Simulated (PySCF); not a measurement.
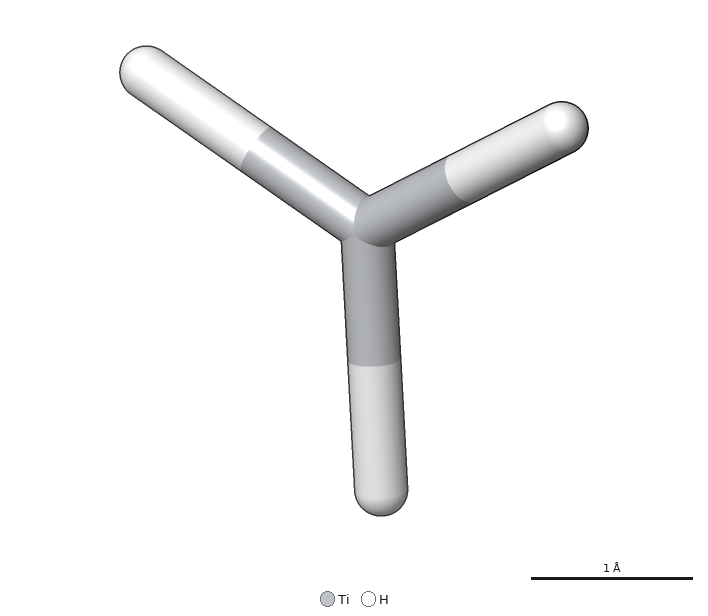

Stick drawing of a structure.

State: neutral, doublet.

Which formula does it have?

TiH₃, 4 atoms: 1 titanium and 3 hydrogen.

Give a SMILES string for it.

[TiH3]

The parts below concern this one geometry. Atoms keep their numbers from picture to picture. Computed geometry: PBE0-D3(BJ)/def2-SVP optimisation. No frequency run is at hand to confirm it as a minimum. Other spin states may lie lower.

Electronic properties

No frequency run is at hand to confirm it as a minimum. Level of theory: UKS PBE, def2-TZVP-core on Ti, pcH-1 on H, non-relativistic (PySCF 2.14.0).

Computed properties:

- ⟨S²⟩ of the determinant: 0.761
- isotropic g value: 1.92509

Spin distribution

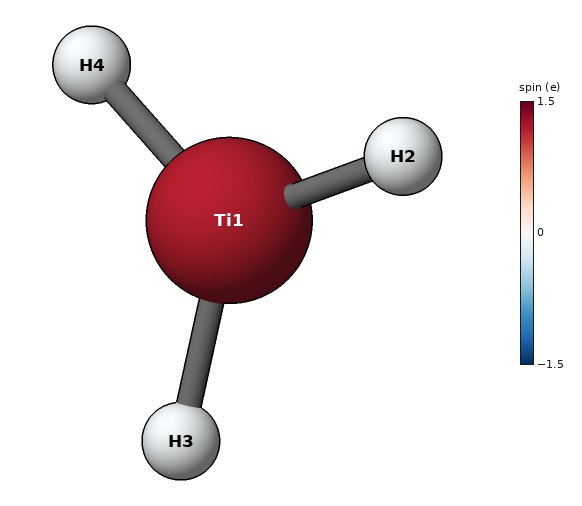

Atoms are coloured by their Mulliken spin populations. No frequency run is at hand to confirm it as a minimum. Method: UKS BHandHLYP, def2-TZVP-core on Ti, pcH-1 on H, non-relativistic (PySCF 2.14.0).

Give the Mulliken spin populations atom by atom.

```
atom  value (e)
 Ti1       1.16
  H2      −0.05
  H3      −0.06
  H4      −0.05
```

Metal centre

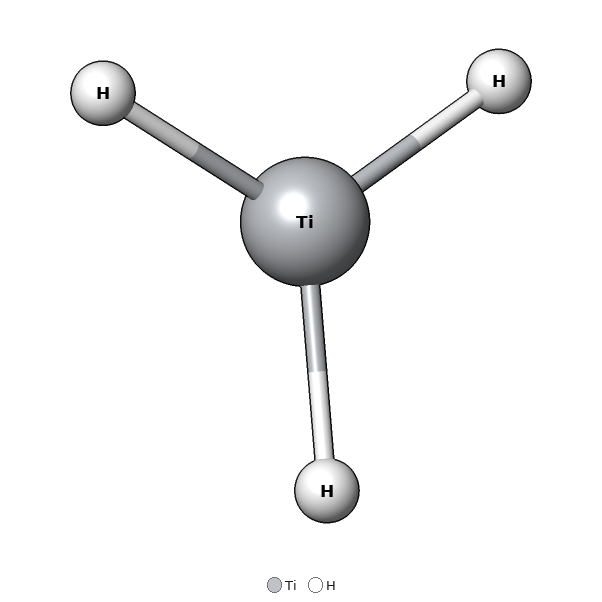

No frequency run is at hand to confirm it as a minimum.

What is the coordination number of the metal, and which atoms bind to it?

Ti binds 3 atoms: 3 H at 1.73 Å. The arrangement is trigonal planar.

What are the formal oxidation state of the metal and its number of d electrons?

Ti(III), d¹, counting the ligands as closed-shell ions or neutral donors.

How much of the spin sits on the metal (UKS PBE, def2-TZVP-core on Ti, pcH-1 on H, non-relativistic, PySCF 2.14.0)?

The Mulliken spin population of Ti is 1.17 of 1 unpaired electron.

Mulliken values depend strongly on the basis set.

Time and hardware: 3 timed runs behind this (inputs of 4 atoms) took 11 to 42 s of wall time each, on one thread of Arm Neoverse N1. Of these: PBE0-D3(BJ)/def2-SVP geometry optimisation, 11 s. The hosts were shared with other jobs, which can slow a run.
